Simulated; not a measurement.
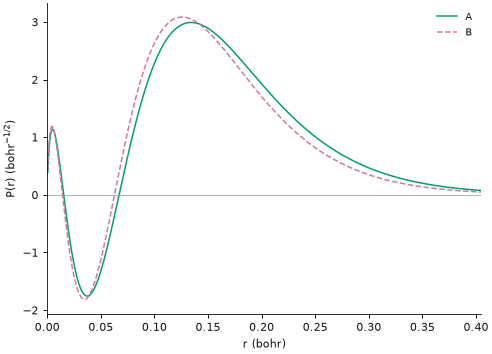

Two nuclei with the same 48 electrons, [Kr] 4d10 4f2, were computed: Bk⁴⁹⁺; Np⁴⁵⁺. Level of theory: scalar-relativistic Kohn-Sham, r2SCAN, spin-unpolarised, spherical densities, finite nucleus. Computed with the in-house radial solver.

The plot shows P(r) = r R(r) of the 3s orbital in both runs (large components where relativistic).

Assign A and B.

A is Np⁴⁵⁺ (⟨r⟩ = 0.145 bohr, eigenvalue −7670 eV); B is Bk⁴⁹⁺ (⟨r⟩ = 0.136 bohr, eigenvalue −8781 eV). The larger nuclear charge pulls the orbital in.

Of two timed runs behind this, the shorter took 0.13 s of wall time and the longer 0.14 s, on one thread (processor not recorded).
